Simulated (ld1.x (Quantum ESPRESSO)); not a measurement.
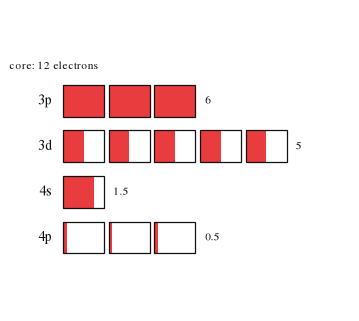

Figure 1. The valence shells of the reference configuration: a box for each of the 2l + 1 orbitals, shaded by the share of the shell that is filled, with the electron count at the right.

**Mn: pseudopotential generation (part 1 of 2)**

- system: manganese (Mn, Z = 25), core [Ne] 3s2, reference valence 3p6 3d5 4s1.5 4p0.5, valence charge 13.
- method: TM potential, PBE, scalar-relativistic, made with ld1.x (Quantum ESPRESSO) 7.5

**Input**
```
 &input
   title='Mn', zed=25., rel=1, dft='PBE', iswitch=3,
   config='[Ar] 3d5 4s1.5 4p0.5',
   nld=3, rlderiv=2.85, eminld=-6.0, emaxld=5.0, deld=0.02
 /
 &inputp
   pseudotype=2, tm=.true., lloc=-2, rcloc=1.15,
   nlcc=.false.,
   file_pseudopw='Mn.UPF', file_wfcaegen='ae.wfc', file_wfcncgen='nc.wfc', file_beta='beta', file_chi='chi'
 /
3
4S  1  0   1.50   0.00  2.60  2.60  0.0
3P  2  1   6.00   0.00  1.05  1.05  0.0
3D  3  2   5.00   0.00  2.05  2.05  0.0
 &test
   configts(1)='3p6 3d5 4s1.5 4p0.5'
 /
```

**Input of the test run**
```
 &input
   title='Mn', zed=25., rel=1, dft='PBE', iswitch=2,
   config='[Ar] 3d5 4s1.5 4p0.5'
 /
 &test
   file_pseudo='Mn.UPF', nconf=8,
   configts(1)='3p6 3d5 4s1.5 4p0.5',
   configts(2)='3p6 3d5 4s2 4p0',
   configts(3)='3p6 3d5 4s1 4p0',
   configts(4)='3p6 3d5 4s0 4p0',
   configts(5)='3p6 3d4 4s2 4p1',
   configts(6)='3p6 3d4 4s0 4p0',
   configts(7)='3p6 3d5 4s0 4p2',
   configts(8)='3p6 3d3 4s0 4p0'
 /
```

Launched with:
```bash
ld1.x < Mn.in > Mn.out
```

**Log**
```
     Program LD1 v.7.5
     --------------------------- All-electron run ----------------------------

     Mn
     scalar relativistic calculation

     atomic number is 25.00
     dft =PBE   lsd =0 sic =0 latt =0  beta=0.20 tr2=1.0E-14
     Exchange-correlation= PBE
                           (   1   4   3   4   0   0   0)
     mesh =1187 r(mesh) = 100.09544 a.u. xmin = -7.00 dx = 0.01250
     1 Ry =  13.60569312 eV, c = 137.03599908

     n l     nl                  e(Ry)          e(Ha)          e(eV)
     1 0     1S 1( 2.00)      -472.6258      -236.3129     -6430.4020
     2 0     2S 1( 2.00)       -54.7385       -27.3693      -744.7558
     2 1     2P 1( 6.00)       -46.3776       -23.1888      -630.9991
     3 0     3S 1( 2.00)        -6.3743        -3.1871       -86.7261
     3 1     3P 1( 6.00)        -4.0749        -2.0375       -55.4424
     3 2     3D 1( 5.00)        -0.5577        -0.2788        -7.5874
     4 0     4S 1( 1.50)        -0.4139        -0.2070        -5.6315
     4 1     4P 1( 0.50)        -0.1302        -0.0651        -1.7716

     final scf error:  4.3E-15 reached in  27 iterations

     Etot =   -2316.454680 Ry,   -1158.227340 Ha,  -31516.971508 eV

     Ekin =    2342.020502 Ry,    1171.010251 Ha,   31864.812244 eV
     Encl =   -5528.285436 Ry,   -2764.142718 Ha,  -75216.155139 eV
     Eh   =     973.604001 Ry,     486.802000 Ha,   13246.557261 eV
     Exc  =    -103.793747 Ry,     -51.896874 Ha,   -1412.185874 eV

     normalization and overlap integrals

     s(1S/1S) =  1.000000  <r> =   0.0609  <r2> =    0.0050  r(max) =   0.0400
     s(2S/2S) =  1.000000  <r> =   0.2794  <r2> =    0.0922  r(max) =   0.2331
     s(2P/2P) =  1.000000  <r> =   0.2471  <r2> =    0.0751  r(max) =   0.1885
     s(3S/3S) =  1.000000  <r> =   0.8516  <r2> =    0.8372  r(max) =   0.7361
     s(3P/3P) =  1.000000  <r> =   0.9042  <r2> =    0.9647  r(max) =   0.7547
     s(3D/3D) =  1.000000  <r> =   1.2138  <r2> =    1.9856  r(max) =   0.7642
     s(4S/4S) =  1.000000  <r> =   3.0507  <r2> =   10.8070  r(max) =   2.4747
     s(4P/4P) =  1.000000  <r> =   4.4028  <r2> =   23.2315  r(max) =   3.3405

     ------------------------ End of All-electron run ------------------------

     --------------------- Generating NC pseudopotential ---------------------

      Generating local potential from pseudized AE potential:
      Matching radius rcloc =   1.1500
      Enforcing V''(0)=0 (lloc=-2)

      Local pseudo, rcloc= 1.140 Estimated cut-off energy=    24.21 Ry

      Wfc   4S  rcut= 2.602  Using Troullier-Martins method

      Wfc   3P  rcut= 1.058  Using Troullier-Martins method

      Wfc   3D  rcut= 2.026  Using Troullier-Martins method

     ------------------- End of pseudopotential generation -------------------

     --------------------------- All-electron run ----------------------------

     Mn
     scalar relativistic calculation

     atomic number is 25.00
     dft =PBE   lsd =0 sic =0 latt =0  beta=0.20 tr2=1.0E-14
     Exchange-correlation= PBE
                           (   1   4   3   4   0   0   0)
     mesh =1187 r(mesh) = 100.09544 a.u. xmin = -7.00 dx = 0.01250
     1 Ry =  13.60569312 eV, c = 137.03599908

     n l     nl                  e(Ry)          e(Ha)          e(eV)
     1 0     1S 1( 2.00)      -472.6258      -236.3129     -6430.4020
     2 0     2S 1( 2.00)       -54.7385       -27.3693      -744.7558
     2 1     2P 1( 6.00)       -46.3776       -23.1888      -630.9991
     3 0     3S 1( 2.00)        -6.3743        -3.1871       -86.7261
     3 1     3P 1( 6.00)        -4.0749        -2.0375       -55.4424
     3 2     3D 1( 5.00)        -0.5577        -0.2788        -7.5874
     4 0     4S 1( 1.50)        -0.4139        -0.2070        -5.6315
     4 1     4P 1( 0.50)        -0.1302        -0.0651        -1.7716

     final scf error:  4.3E-15 reached in  27 iterations

     Etot =   -2316.454680 Ry,   -1158.227340 Ha,  -31516.971508 eV

     Ekin =    2342.020502 Ry,    1171.010251 Ha,   31864.812244 eV
     Encl =   -5528.285436 Ry,   -2764.142718 Ha,  -75216.155139 eV
     Eh   =     973.604001 Ry,     486.802000 Ha,   13246.557261 eV
     Exc  =    -103.793747 Ry,     -51.896874 Ha,   -1412.185874 eV

     normalization and overlap integrals

     s(1S/1S) =  1.000000  <r> =   0.0609  <r2> =    0.0050  r(max) =   0.0400
     s(2S/2S) =  1.000000  <r> =   0.2794  <r2> =    0.0922  r(max) =   0.2331
     s(2P/2P) =  1.000000  <r> =   0.2471  <r2> =    0.0751  r(max) =   0.1885
     s(3S/3S) =  1.000000  <r> =   0.8516  <r2> =    0.8372  r(max) =   0.7361
     s(3P/3P) =  1.000000  <r> =   0.9042  <r2> =    0.9647  r(max) =   0.7547
     s(3D/3D) =  1.000000  <r> =   1.2138  <r2> =    1.9856  r(max) =   0.7642
     s(4S/4S) =  1.000000  <r> =   3.0507  <r2> =   10.8070  r(max) =   2.4747
     s(4P/4P) =  1.000000  <r> =   4.4028  <r2> =   23.2315  r(max) =   3.3405

     ------------------------ End of All-electron run ------------------------

     Computing logarithmic derivative in   2.85735
     Message from routine run_pseudo:
     Warning: convergence not achieved
     Computing logarithmic derivative in   2.85735
     Computing the partial wave expansion
     R is outside the sphere for l=    0 j= 0.00
     R is outside the sphere for l=    1 j= 0.00
     R is outside the sphere for l=    2 j= 0.00

     ---------------------- Testing the pseudopotential ----------------------

     Mn
     scalar relativistic calculation

     atomic number is 25.00   valence charge is 13.00
     dft =PBE   lsd =0 sic =0 latt =0  beta=0.20 tr2=1.0E-14
     mesh =1187 r(mesh) = 100.09544 xmin = -7.00 dx = 0.01250

     n l     nl             e AE (Ry)        e PS (Ry)    De AE-PS (Ry)
     2 1     3P   1( 6.00)       -4.07494       -4.07500        0.00006
     3 2     3D   1( 5.00)       -0.55766       -0.55766        0.00000
     1 0     4S   1( 1.50)       -0.41391       -0.41391        0.00000
     3 1     4P   1( 0.50)       -0.13021       -0.12989       -0.00032

     eps = 2.5E-11  iter =201

     Etot =   -2316.454680 Ry,   -1158.227340 Ha,  -31516.971508 eV
     Etotps =  -142.623291 Ry,     -71.311646 Ha,   -1940.488734 eV

     Ekin =      84.190580 Ry,      42.095290 Ha,    1145.471194 eV
     Encl =    -303.667000 Ry,    -151.833500 Ha,   -4131.600009 eV
     Ehrt =     119.835132 Ry,      59.917566 Ha,    1630.440026 eV
     Ecxc =     -17.190331 Ry,      -8.595165 Ha,    -233.886366 eV
     Epseu=     -25.791672 Ry,     -12.895836 Ha,    -350.913579 eV

     ---------------------- End of pseudopotential test ----------------------
```

**Output of the test run (extracts)**
```
     ---------------------- Testing the pseudopotential ----------------------

     Mn
     scalar relativistic calculation

     atomic number is 25.00   valence charge is 13.00
     dft =PBE   lsd =0 sic =0 latt =0  beta=0.20 tr2=1.0E-14
     mesh =1187 r(mesh) = 100.09544 xmin = -7.00 dx = 0.01250

     n l     nl             e AE (Ry)        e PS (Ry)    De AE-PS (Ry)
     2 1     3P   1( 6.00)       -4.07494       -4.07500        0.00006
     3 2     3D   1( 5.00)       -0.55766       -0.55766        0.00000
     1 0     4S   1( 1.50)       -0.41391       -0.41391        0.00000
     3 1     4P   1( 0.50)       -0.13021       -0.12989       -0.00032

     eps = 5.4E-11  iter =201

     Etot =   -2316.454680 Ry,   -1158.227340 Ha,  -31516.971508 eV
     Etotps =  -142.623291 Ry,     -71.311646 Ha,   -1940.488734 eV

     Ekin =      84.190580 Ry,      42.095290 Ha,    1145.471194 eV
     Encl =    -303.667000 Ry,    -151.833500 Ha,   -4131.600009 eV
     Ehrt =     119.835132 Ry,      59.917566 Ha,    1630.440026 eV
     Ecxc =     -17.190331 Ry,      -8.595165 Ha,    -233.886366 eV
     Epseu=     -25.791672 Ry,     -12.895836 Ha,    -350.913579 eV

     ---------------------- End of pseudopotential test ----------------------

     ---------------------- Testing the pseudopotential ----------------------

     Mn
     scalar relativistic calculation

     atomic number is 25.00   valence charge is 13.00
     dft =PBE   lsd =0 sic =0 latt =0  beta=0.20 tr2=1.0E-14
     mesh =1187 r(mesh) = 100.09544 xmin = -7.00 dx = 0.01250

     n l     nl             e AE (Ry)        e PS (Ry)    De AE-PS (Ry)
     2 1     3P   1( 6.00)       -4.01252       -4.01481        0.00229
     3 2     3D   1( 5.00)       -0.49765       -0.49798        0.00032
     1 0     4S   1( 2.00)       -0.37535       -0.37506       -0.00029
     3 1     4P   1( 0.00)       -0.10072       -0.10041       -0.00031

     eps = 6.8E-12  iter =201

     Etot =   -2316.594182 Ry,   -1158.297091 Ha,  -31518.869530 eV
     Etotps =  -142.762888 Ry,     -71.381444 Ha,   -1942.388046 eV
     dEtot_ae =      -0.139502 Ry
     dEtot_ps =      -0.139597 Ry,   Delta E=       0.000095 Ry

     Ekin =      83.821009 Ry,      41.910505 Ha,    1140.442929 eV
     Encl =    -304.407329 Ry,    -152.203664 Ha,   -4141.672700 eV
     Ehrt =     120.585742 Ry,      60.292871 Ha,    1640.652598 eV
     Ecxc =     -17.235455 Ry,      -8.617727 Ha,    -234.500311 eV
     Epseu=     -25.526855 Ry,     -12.763428 Ha,    -347.310561 eV

     ---------------------- End of pseudopotential test ----------------------

     ---------------------- Testing the pseudopotential ----------------------

     Mn
     scalar relativistic calculation

     atomic number is 25.00   valence charge is 13.00
     dft =PBE   lsd =0 sic =0 latt =0  beta=0.20 tr2=1.0E-14
     mesh =1187 r(mesh) = 100.09544 xmin = -7.00 dx = 0.01250

     n l     nl             e AE (Ry)        e PS (Ry)    De AE-PS (Ry)
     2 1     3P   1( 6.00)       -4.61791       -4.61665       -0.00126
     3 2     3D   1( 5.00)       -1.09569       -1.09610        0.00040
     1 0     4S   1( 1.00)       -0.87298       -0.87275       -0.00024
     3 1     4P   1( 0.00)       -0.52869       -0.52766       -0.00103

     eps = 9.6E+02  iter =201

     Etot =   -2315.975618 Ry,   -1157.987809 Ha,  -31510.453542 eV
     Etotps =  -142.144537 Ry,     -71.072268 Ha,   -1933.974943 eV
     dEtot_ae =       0.479062 Ry
     dEtot_ps =       0.478755 Ry,   Delta E=       0.000307 Ry

     Ekin =      84.381869 Ry,      42.190935 Ha,    1148.073815 eV
     Encl =    -296.690633 Ry,    -148.345317 Ha,   -4036.681706 eV
     Ehrt =     113.136168 Ry,      56.568084 Ha,    1539.295986 eV
     Ecxc =     -16.896879 Ry,      -8.448439 Ha,    -229.893750 eV
     Epseu=     -26.075062 Ry,     -13.037531 Ha,    -354.769288 eV

     ---------------------- End of pseudopotential test ----------------------

     ---------------------- Testing the pseudopotential ----------------------

     Mn
     scalar relativistic calculation

     atomic number is 25.00   valence charge is 13.00
     dft =PBE   lsd =0 sic =0 latt =0  beta=0.20 tr2=1.0E-14
     mesh =1187 r(mesh) = 100.09544 xmin = -7.00 dx = 0.01250

     n l     nl             e AE (Ry)        e PS (Ry)    De AE-PS (Ry)
     2 1     3P   1( 6.00)       -5.32345       -5.31586       -0.00759  !
     3 2     3D   1( 5.00)       -1.78734       -1.78680       -0.00054
     1 0     4S   1( 0.00)       -1.42860       -1.42821       -0.00040
     3 1     4P   1( 0.00)       -1.02115       -1.01850       -0.00265

     eps = 5.8E-16  iter =  9

     Etot =   -2314.829120 Ry,   -1157.414560 Ha,  -31494.854637 eV
     Etotps =  -140.998245 Ry,     -70.499122 Ha,   -1918.378846 eV
     dEtot_ae =       1.625560 Ry
     dEtot_ps =       1.625047 Ry,   Delta E=       0.000513 Ry

     Ekin =      85.077375 Ry,      42.538687 Ha,    1157.536651 eV
     Encl =    -287.717481 Ry,    -143.858741 Ha,   -3914.595753 eV
     Ehrt =     105.112728 Ry,      52.556364 Ha,    1430.131516 eV
     Ecxc =     -16.550554 Ry,      -8.275277 Ha,    -225.181765 eV
     Epseu=     -26.920311 Ry,     -13.460156 Ha,    -366.269496 eV

     ---------------------- End of pseudopotential test ----------------------

     ---------------------- Testing the pseudopotential ----------------------

     Mn
     scalar relativistic calculation

     atomic number is 25.00   valence charge is 13.00
     dft =PBE   lsd =0 sic =0 latt =0  beta=0.20 tr2=1.0E-14
     mesh =1187 r(mesh) = 100.09544 xmin = -7.00 dx = 0.01250

     n l     nl             e AE (Ry)        e PS (Ry)    De AE-PS (Ry)
     2 1     3P   1( 6.00)       -4.53200       -4.54462        0.01261  !
     3 2     3D   1( 4.00)       -0.95515       -0.94720       -0.00795  !
     1 0     4S   1( 2.00)       -0.52826       -0.52661       -0.00165
     3 1     4P   1( 1.00)       -0.19277       -0.19386        0.00108

     eps = 4.7E-16  iter = 60

     Etot =   -2316.020807 Ry,   -1158.010403 Ha,  -31511.068361 eV
     Etotps =  -142.192009 Ry,     -71.096005 Ha,   -1934.620841 eV
     dEtot_ae =       0.433873 Ry
     dEtot_ps =       0.431282 Ry,   Delta E=       0.002591 Ry

     Ekin =      80.477736 Ry,      40.238868 Ha,    1094.955382 eV
     Encl =    -296.668447 Ry,    -148.334223 Ha,   -4036.379847 eV
     Ehrt =     114.838896 Ry,      57.419448 Ha,    1562.462778 eV
     Ecxc =     -16.583504 Ry,      -8.291752 Ha,    -225.630072 eV
     Epseu=     -24.256690 Ry,     -12.128345 Ha,    -330.029081 eV

     ---------------------- End of pseudopotential test ----------------------
```

(Continued in part 2.) Outcome of the run: generated, with a ghost state.

The run behind this took 3.2 s of wall time on one thread (processor not recorded).
